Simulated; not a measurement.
# N_C in C by PBEsol and HSE06

N on a C site (N_C) in C (Fd3̄m), in a supercell of 216 atoms, run with PBEsol and with HSE06, the first with 2 × 2 × 2 k-points, the second with 1 × 1 × 1 k-points. Chemical potentials are those of the pure elements in each functional. Each panel has its own valence edge at zero. The table lists the levels that lie inside the gap in both.

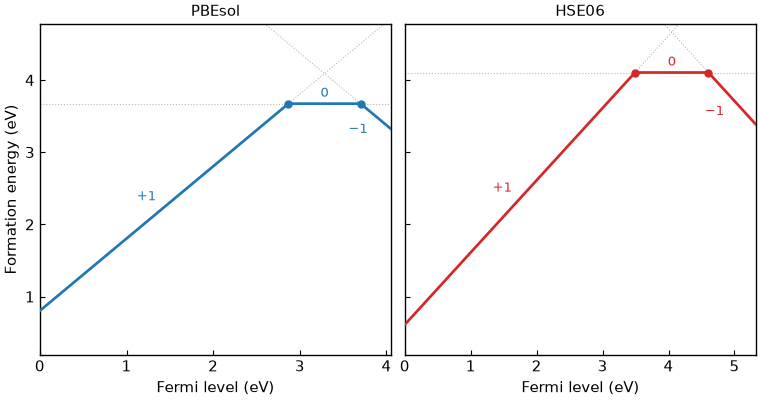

| level above the valence edge (eV) | PBEsol | HSE06 |
| --- | --- | --- |
| ε(+1/0) | 2.87 | 3.49 |
| ε(0/−1) | 3.70 | 4.61 |
| gap | 4.05 | 5.32 |

The gap opens from 4.05 eV in PBEsol to 5.32 eV in HSE06. Through the gap the lowest state goes +1 → 0 → −1 in both. Of the levels inside both gaps, counted from each one's valence edge, ε(0/−1) moves the most, up by 0.90 eV. Under these conditions the neutral defect costs 3.67 eV in PBEsol and 4.10 eV in HSE06. The k-points differ too, so differences of a tenth of an eV needn't come from the functional. Charge states from +1 to −1 were run. Dotted lines continue the other charge states.

Unless a measurement is named, the values are calculated.

Wall times in the study that this comes from, which may hold more runs than are used here, on shared hosts:

| run | level | formula | atoms | charge | k-mesh | cutoff | hardware | runs | wall time |
| --- | --- | --- | --- | --- | --- | --- | --- | --- | --- |
| cell relaxation | HSE06 | C | 2 | 0 | 10×10×10 | 420 eV | 1 × NVIDIA GB200 (shared by up to 2 runs) with 32 threads of Arm Neoverse V2 | 1 | 17 s |
| DFPT phonons | PBEsol | C | 2 | 0 | 11×11×11 | 420 eV | 1 × NVIDIA GB200 (shared by up to 2 runs) with 32 threads of Arm Neoverse V2 | 1 | 4.8 s |
| SCF | PBEsol | C | 2 to 216 | 0 | 1×1×1 to 13×13×13 | 420 eV | 1 × NVIDIA GB200 (shared by up to 2 runs) with 32 threads of Arm Neoverse V2 | 2 | 0.71 to 1.3 s each |
| relaxation of atoms | PBEsol | C215N; C | 8 to 216 | -1 to +1 | 1×1×1 to 3×3×3 | 420 eV | 1 × NVIDIA GB200 (shared by up to 2 runs) with 32 threads of Arm Neoverse V2 | 3 | 1 to 18 s each |
| relaxation of atoms | PBEsol, spin-polarised | C215N | 216 | 0 | 1×1×1 | 420 eV | 1 × NVIDIA GB200 (shared by up to 2 runs) with 32 threads of Arm Neoverse V2 | 1 | 13 s |
| SCF, from a saved state | PBEsol | C215N | 216 | -1 to +1 | 2×2×2 | 420 eV | 1 × NVIDIA GB200 (shared by up to 2 runs) with 32 threads of Arm Neoverse V2 | 2 | 3.3 to 3.9 s each |
| SCF and fields at the nuclei, from a saved state | PBEsol, spin-polarised | C215N | 216 | 0 | 2×2×2 | 420 eV | 1 × NVIDIA GB200 (shared by up to 2 runs) with 32 threads of Arm Neoverse V2 | 1 | 11 s |
| SCF and bands | PBEsol | C | 8 | 0 | 6×6×6 | 420 eV | 1 × NVIDIA GB200 (shared by up to 2 runs) with 32 threads of Arm Neoverse V2 | 1 | 1.5 s |
| place-levels (post-processing) | PBEsol | C215N | 216 | 0 | – | – | 32 threads of Arm Neoverse V2 | 1 | 0.53 s |
| relaxation of atoms, from a saved state | HSE06 | C215N | 216 | -1 to +1 | 1×1×1 | 420 eV | 1 × NVIDIA GB200 (shared by up to 2 runs) with 32 threads of Arm Neoverse V2 | 2 | 20 to 24 s each |
| relaxation of atoms, from a saved state | HSE06, spin-polarised | C215N | 216 | 0 | 1×1×1 | 420 eV | 1 × NVIDIA GB200 (shared by up to 2 runs) with 32 threads of Arm Neoverse V2 | 1 | 28 s |
| SCF, from a saved state | HSE06 | C215N | 216 | -1 to +1 | 1×1×1 | 420 eV | 1 × NVIDIA GB200 (shared by up to 2 runs) with 32 threads of Arm Neoverse V2 | 4 | 7.9 to 16 s each |
| SCF and fields at the nuclei, from a saved state | HSE06, spin-polarised | C215N | 216 | 0 | 1×1×1 | 420 eV | 1 × NVIDIA GB200 (shared by up to 2 runs) with 32 threads of Arm Neoverse V2 | 1 | 20 s |
| SCF and bands | HSE06 | C | 8 | 0 | 3×3×3 | 420 eV | 1 × NVIDIA GB200 (shared by up to 2 runs) with 32 threads of Arm Neoverse V2 | 2 | 10 s to 2.2 min each |
| SCF, from a saved state | HSE06, spin-polarised | C215N | 216 | 0 | 1×1×1 | 420 eV | 1 × NVIDIA GB200 (shared by up to 2 runs) with 32 threads of Arm Neoverse V2 | 1 | 28 s |
| place-levels (post-processing) | HSE06 | C215N | 216 | 0 | – | – | 32 threads of Arm Neoverse V2 | 1 | 0.37 s |

Each time is that of one step. Some steps read the files of earlier runs, which need not all be listed here.
